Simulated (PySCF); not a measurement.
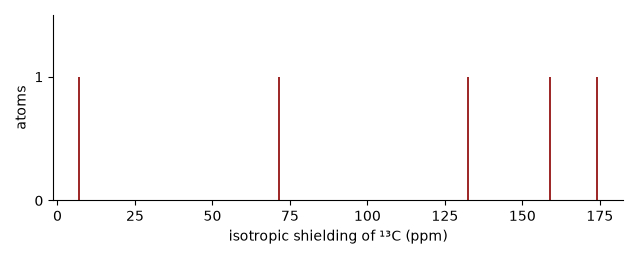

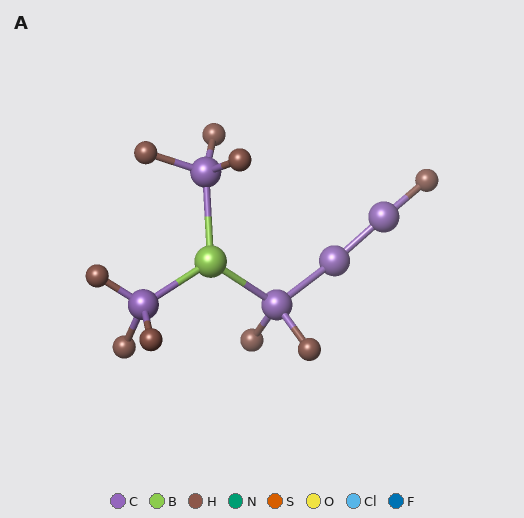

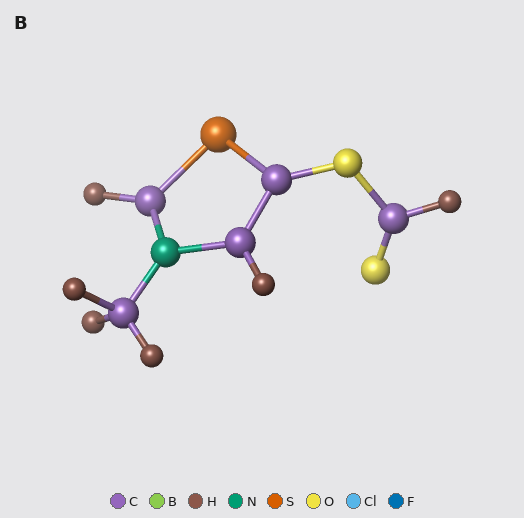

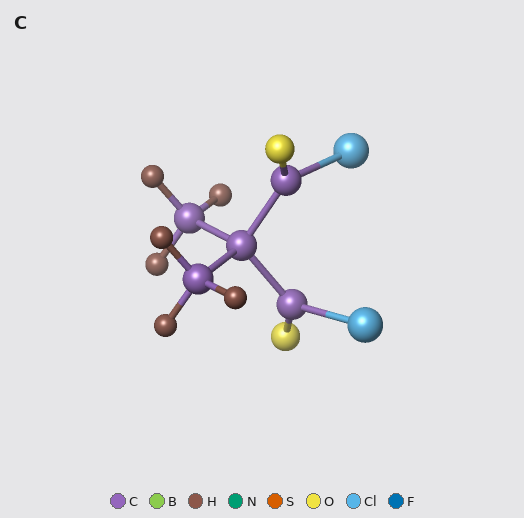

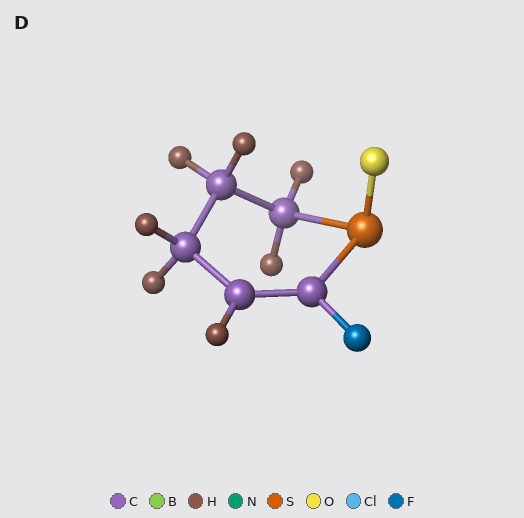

The sticks are computed shieldings of one of the molecules, for one fixed geometry (GFN2-xTB) with near-equal lines merged to their mean. Low shielding means a high chemical shift. Method: GIAO PBE0/pcSseg-1 NMR shielding, non-relativistic, gas phase (PySCF 2.14.0).

**Which molecule gives this pattern?**

D, `O=[S@@]1CCCC=C1F`. Its 5 C atoms give lines at 7.0, 71.5, 132.4, 158.9, 174.1 ppm.

Run times: 4 timed runs behind this (PBE0/pcSseg-1 NMR shielding; inputs of 15 atoms) took 12 to 43 s of wall time each, on one thread (processor not recorded).
